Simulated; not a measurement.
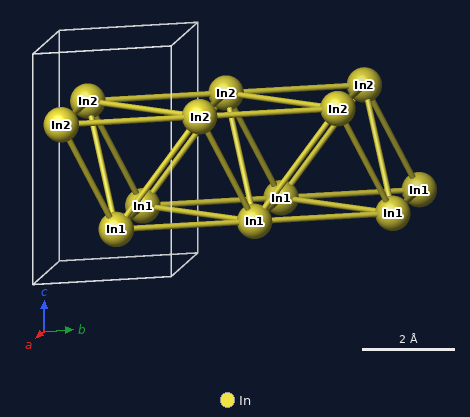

**Figure 1.** The structure (ball-and-stick view of the cell of the calculation, repeated 2 × 3 × 1, seen slightly off an axis; atoms are numbered from 1 in the order of the input). An atom can appear more than once, as a periodic image. Near neighbours in the periodic cell (some may lie outside the picture): In has 12 In at 3.15 to 3.20 Å.

## In: single-point calculation

In (P6₃/mmc, 2 atoms in the cell), computed with DFT, PBEsol, plane waves, PAW, no spin polarisation.

Figures and captions count atoms from 1; the log counts them from 0 in places.

### Input
```yaml
crystal:
  lattice:
    - [3.2041104192, 0.0, 0.0]
    - [-1.6020552096, 2.7748410196, 0.0]
    - [0.0, 0.0, 5.1025520661]
  atoms:
    - { symbol: In, position: [0.3333333333, 0.6666666667, 0.25] }
    - { symbol: In, position: [0.6666666667, 0.3333333333, 0.75] }
kpoints:
  mp_grid: { grid: [13, 13, 7] }
scf:
  occupations: { method: fermi_dirac, width: 0.1 }
  algorithm: direct_min
  mixing: { algorithm: broyden, beta: 0.2 }
hamiltonian:
  xc: pbesol
  pseudopotentials: { kind: paw }
output:
  forces: true
  stress: true
  eigenvalues: true
  populations: true
  write_density: true
  write_potential: true
  elf: true
  volumetric_format: npy
```

Machine: 1 thread of Arm Neoverse V1, 112 GiB of memory available, shared host.

Run as:
```bash
dft run input.yaml --threads 1 --pin off --max-ram 2048MiB --backend cpu --events-out ev --progress --plain --runs-dir out
```

### The program's output
```
Engine: dft, aarch64-unknown-linux-gnu
Pseudopotentials: kind: paw
Pseudopotential: In, paw, valence charge 13, recommended cutoff 420 eV (normal), In.paw
Functional definition: PBEsol
  exchange = pbesol_x
  correlation = pbesol_c
Crystal: 2 atoms, lattice volume = 45.366 Å³
Basis set: ecut = 420 eV, 905 PW (Γ), exchange–correlation on 48×48×72 points (8 copies of the dense FFT grid, shifted against one another)
Bands: 17, of which v1, the nominal top of the filled ones, is band 13 counted from 1 (12 counted from 0)
Symmetry: 24 space group operations
Space group: P63/mmc (ITA 194), of the structure as read, at distance tolerance 3.6e-5 Å
k-points: 84 of 1183
Non-local potential: In, projectors of the file, l = 0: 2, l = 1: 2, l = 2: 2, l = 3: 2
PAW form: soft (Blöchl's): semilocal exchange-correlation on the pseudo side does not see the compensation charge
PAW frozen core: In, regenerated for the run's functional, and the local potential with it (the file was generated under x = pbe(κ = 0.804, μ = 0.2195149727645171), c = pbe(β = 0.06672455060314922))
PAW one-centre angular grid: In, 590 points (default); XC on 64 Gauss nodes
Initial density: superposition of atomic densities (neutral atoms: chi_scale 0, normalization atom), corrected by the library's trained network
Initial wavefunctions: pseudopotential atomic-orbital guess
Functional: x = pbesol(κ = 0.804, μ = 0.12345679012345678), c = pbesol(β = 0.046)
SCF iter   1: F=—  HF=-11050.685938 eV  |F-HF|=—  |Δ(HF+E_count)|=         —  Δρ=4.37e-3  dr2=6.69e-3  ethr=1.77e-3  ⟨swp⟩=8.2  Hψ=6627  notcnv=0
preconditioner: auto → Kerker (q_TF=auto, 2.487 Å⁻¹)  [metal: Δε(μ)=0.055 eV  Ē_g=16.441 eV  σ=0.100 eV  W_gap=0.14  n_scr=10 (ndim 8)  ℏωp=28.1 eV  f_vac=0.000  D(μ)=0.93/eV (n_scr^D=2)]
SCF iter   2: F=—  HF=-11050.685072 eV  |F-HF|=—  |Δ(HF+E_count)|=   8.66e-4  Δρ=3.30e-3  dr2=3.58e-3  ethr=2.57e-5  ⟨swp⟩=4.2  Hψ=4439  notcnv=0  defer=8
iter 3 solved again at ethr=2.94e-7 eV; its pass at ethr=1.38e-5 eV (dr2=7.65e-5 eV) is discarded
SCF iter   3: F=—  HF=-11050.683313 eV  |F-HF|=—  |Δ(HF+E_count)|=   1.76e-3  Δρ=3.56e-4  dr2=5.92e-5  ethr=2.94e-7  ⟨swp⟩=4.1  Hψ=6931  notcnv=0  defer=1
eigensolver tolerance schedule: the retry pair's looser diagonalisation over-reported the residual by 0.29 of it (diagonalisation noise at 0.30 of the residual, at the tolerance the schedule requests for it); recorded, not acted on — ethr = c·dr2/N_el stays at c = 1.0e-1
SCF iter   4: F=—  HF=-11050.683284 eV  |F-HF|=—  |Δ(HF+E_count)|=   2.92e-5  Δρ=1.42e-5  dr2=8.87e-8  ethr=2.28e-7  ⟨swp⟩=2.0  Hψ=2564  notcnv=0  defer=1
SCF iter   5: F=-11050.683284 eV  HF=-11050.683284 eV  |F-HF|=7.53e-9  |Δ(HF+E_count)|=   8.90e-8  Δρ=4.75e-6  dr2=7.07e-9  ethr=3.41e-10  ⟨swp⟩=4.9  Hψ=4761  notcnv=0
the search or the solves at the SCF's close seem to have found levels that the self-consistency loop had missed (the run counts 1). By its estimate they hold under 1e-12 electrons; where the run keeps them, the occupations were computed again with them
SCF 1 converged in 5 iterations: F = -11050.683284 eV  dr2 = 7.07e-9
  Residual-converged pass: ⟨swp⟩=6.4  Hψ=6308  notcnv=0  max |occ|·‖R‖ = 9.9e-9 eV (tolerance 1.0e-8 eV)  dr2=7.01e-9  dr2_onsite=2.20e-9  max |Δocc| = 6.9e-9
  greatest PAW one-centre occupation: 0.981 electrons in one spin orbital (limit 2), on the In atom at site 1 (counted from 0), in its partial waves of l = 2
```

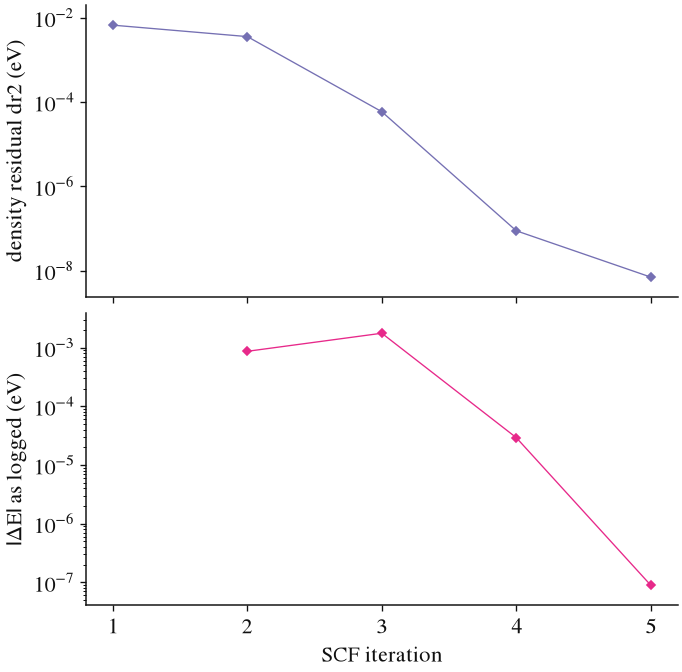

**Figure 2.** Convergence of the self-consistent field: density residual dr2 and size of the energy change against the SCF iteration. The residual falls at every step.

```
SCF converged after 5 iterations
Stability not checked: this state was not tested for a lower state beside it, because a direct minimisation reached the state, and no test of it is asked (direct_minimisation; see scf.lower_state_search)
Free energy (F): -11050.683284 eV
Harris-Foulkes:  -11050.683284 eV  (|F-HF|=7.53e-9)
Internal energy: -11050.653348 eV  (E = F + TS)
E sigma→0 (E₀):  -11050.668316 eV
Entropy (-TS):   -0.029936 eV (-14.968 meV/atom)
Fermi energy:    12.306834 eV
--- Per-component energies (eV) ---
  E_band       = 1.346708
  E_kinetic    = 487.178792
  E_local      = -1975.123868  (includes V_loc(G=0)·N_el)
  E_nonlocal   = 734.957260
  E_hartree    = 777.737205
  E_xc         = -430.210501
  E_vxc        = -203.647158  (∫ρ·V_xc dr)
  E_paw        = -8163.001708  (= ΣΔE_a)
  E_vpaw       = -597.488345  (= ΣTr[D̂ρ^β])
  E_aug_tail   = 0.000051  (compensation charges beyond the density's cutoff)
  E_ewald      = -2482.662383
  E_core_change = 0.471805  (= ΣΔE_core)
  E_smearing   = -0.029936  (= −TS)
  E_closure    = -0.000000  (closes the sum)
  Σ components = -11050.683284   (vs F -11050.683284, Δ=0.00e0)
--- Forces (eV/Å), atoms counted from 1 ---
  atom   1  In    -0.00000000    -0.00000000     0.00000000
  atom   2  In     0.00000000     0.00000000     0.00000000
  max |Σ_I F_I| component: 2.78e-17 eV/Å
--- Stress (GPa, compression-positive) ---
        7.582172       0.000000       0.000000
       -0.000000       7.582172       0.000000
        0.000000       0.000000       7.605188
  P = ⅓ Tr σ = 7.5898 GPa (75.898 kbar)
--- Band table (eV; the first three rows and the last of 84) ---
  k-point 0: bands = ["-2.6487", "-2.4816", "-2.4657", "-2.4657", "-2.4160", "-2.4160", "-2.3639", "-2.3639", "-2.0518", "-2.0518", "1.6134", "8.1485", "8.2902", "21.2269", "21.2269", "23.2243", "23.3222"]
  k-point 1: bands = ["-2.6374", "-2.4854", "-2.4853", "-2.4853", "-2.4272", "-2.4272", "-2.3263", "-2.3263", "-2.0585", "-2.0585", "1.7422", "6.4614", "10.2247", "21.3429", "21.3429", "23.0037", "23.2863"]
  k-point 2: bands = ["-2.6067", "-2.5056", "-2.5056", "-2.4994", "-2.4548", "-2.4548", "-2.2557", "-2.2557", "-2.0809", "-2.0809", "2.1336", "4.9663", "12.4598", "20.3050", "21.6766", "21.6766", "23.1183"]
  k-point 83: bands = ["-2.6121", "-2.6114", "-2.4751", "-2.3871", "-2.3355", "-2.2982", "-2.2489", "-2.2484", "-2.0487", "-2.0320", "8.9674", "9.8186", "10.4329", "11.2159", "11.5650", "12.3999", "20.1433"]
--- Löwdin populations: 2 sites ---
  site symbol       q [e]
     0     In     12.9775
     1     In     12.9775
  spilling = 0.001728 (of n_electrons = 26.000000)
```

### File populations.tsv
```
# site	symbol	l	j	q
# orbitals = lowdin
# n_electrons = 26.000000
# spilling = 0.001728
0	In	0_5S	-	1.246240
0	In	1_5P	-	1.753508
0	In	2_4D	-	9.977794
1	In	0_5S	-	1.246240
1	In	1_5P	-	1.753508
1	In	2_4D	-	9.977794
```

### File rho_z.tsv
```
# z_ang	rho[e/angstrom^3]
# format = dft-planar-average/11
# lattice	3.204110419	0.000000000	0.000000000
# lattice	-1.602055210	2.774841020	0.000000000
# lattice	0.000000000	0.000000000	5.102552066
# sites	2
# site	49	0.000000000	1.849894013	1.275638017
# site	49	1.602055210	0.924947007	3.826914050
0.000000	1.475041e-1
0.141738	1.550878e-1
0.283475	1.802998e-1
0.425213	2.331379e-1
0.566950	3.345252e-1
0.708688	5.061524e-1
0.850425	7.476244e-1
0.992163	1.019355e0
1.133900	1.242807e0
1.275638	1.330551e0
1.417376	1.242807e0
1.559113	1.019355e0
1.700851	7.476244e-1
1.842588	5.061524e-1
1.984326	3.345252e-1
2.126063	2.331379e-1
2.267801	1.802998e-1
2.409538	1.550878e-1
2.551276	1.475041e-1
2.693014	1.550878e-1
2.834751	1.802998e-1
2.976489	2.331379e-1
3.118226	3.345252e-1
3.259964	5.061524e-1
3.401701	7.476244e-1
3.543439	1.019355e0
3.685176	1.242807e0
3.826914	1.330551e0
3.968652	1.242807e0
4.110389	1.019355e0
4.252127	7.476244e-1
4.393864	5.061524e-1
4.535602	3.345252e-1
4.677339	2.331379e-1
4.819077	1.802998e-1
4.960815	1.550878e-1
```

### File v_z.tsv
```
# z_ang	v_es[eV]	v_tot[eV]
# format = dft-planar-average/11
# xc	pbesol
# density_cutoff_ev	1680
# datasets	In=:simpson_from_first_knot:soft:shift=-803670
# lattice	3.204110419	0.000000000	0.000000000
# lattice	-1.602055210	2.774841020	0.000000000
# lattice	0.000000000	0.000000000	5.102552066
# sites	2
# site	49	0.000000000	1.849894013	1.275638017
# site	49	1.602055210	0.924947007	3.826914050
0.000000	1.240213e1	3.665013e0
0.141738	1.213500e1	3.314849e0
0.283475	1.122360e1	2.126244e0
0.425213	9.452546e0	-1.780831e-1
0.566950	7.037348e0	-3.417452e0
0.708688	4.492847e0	-6.961509e0
0.850425	2.240109e0	-1.018384e1
0.992163	5.534203e-1	-1.265039e1
1.133900	-4.528973e-1	-1.414847e1
1.275638	-7.804974e-1	-1.464309e1
1.417376	-4.528973e-1	-1.414847e1
1.559113	5.534203e-1	-1.265039e1
1.700851	2.240109e0	-1.018384e1
1.842588	4.492847e0	-6.961509e0
1.984326	7.037348e0	-3.417452e0
2.126063	9.452546e0	-1.780831e-1
2.267801	1.122360e1	2.126244e0
2.409538	1.213500e1	3.314849e0
2.551276	1.240213e1	3.665013e0
2.693014	1.213500e1	3.314849e0
2.834751	1.122360e1	2.126244e0
2.976489	9.452546e0	-1.780831e-1
3.118226	7.037348e0	-3.417452e0
3.259964	4.492847e0	-6.961509e0
3.401701	2.240109e0	-1.018384e1
3.543439	5.534203e-1	-1.265039e1
3.685176	-4.528973e-1	-1.414847e1
3.826914	-7.804974e-1	-1.464309e1
3.968652	-4.528973e-1	-1.414847e1
4.110389	5.534203e-1	-1.265039e1
4.252127	2.240109e0	-1.018384e1
4.393864	4.492847e0	-6.961509e0
4.535602	7.037348e0	-3.417452e0
4.677339	9.452546e0	-1.780831e-1
4.819077	1.122360e1	2.126244e0
4.960815	1.213500e1	3.314849e0
```

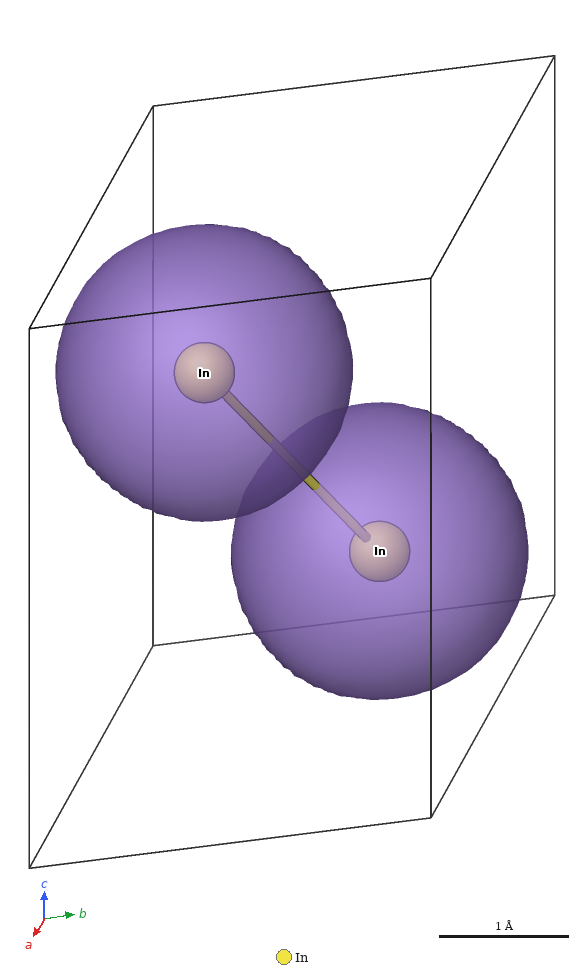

**Figure 3.** Isosurface of the valence electron density at 0.3 e/Å³ (purple), seen at an oblique angle. Sticks mark near contacts. The outline is the cell set on symmetry axes. At this value the density breaks into separate islands; it holds about 80 % of the electrons treated as valence (semicore included). It is pinched off along the In–In (3.15 Å) and In–In (3.20 Å) contacts. On the grid the lowest density along these lines, outside the cores, is 0.17 e/Å³ (In–In, 3.15 Å) and 0.16 e/Å³ (In–In, 3.20 Å). In a PAW calculation such maps are meaningful between the atoms, not at the nuclei.

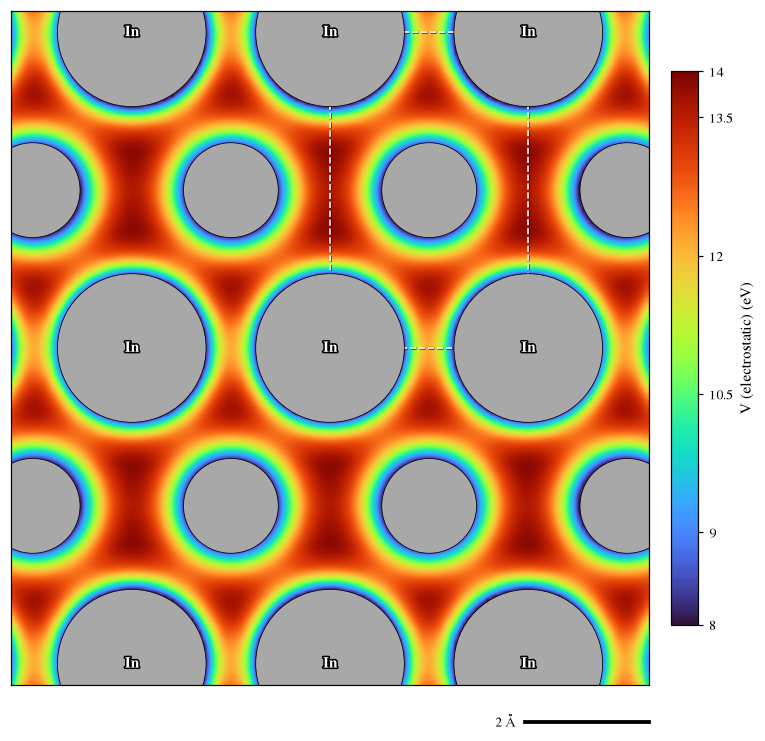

**Figure 4.** Electrostatic potential energy of an electron on the (100) plane of the conventional cell. Grey discs, where drawn, cover atomic cores. The section cuts through In sites. Outside the cores the potential energy rises away from the atoms and is highest about 1.9 Å from the nearest atoms; outside the discs it spans about 6 eV, and its zero is arbitrary.

### Key numbers

```tsv
quantity	value
outcome	converged
space group (tolerance 0.01 Å)	P6₃/mmc (194)
electrons treated	26
free energy	−11050.6833 eV
Fermi energy	12.307 eV
pressure	7.59 GPa
largest force (length of the vector)	under 0.001 eV/Å
wall time	11 s
peak memory	0.4 GiB
```

Settings chosen away from the usual ones: scf.algorithm = "direct_min", scf.mixing.algorithm = "broyden", scf.mixing.beta = 0.2. The cell is under a pressure of 7.6 GPa at this level, so it is not at its equilibrium volume.
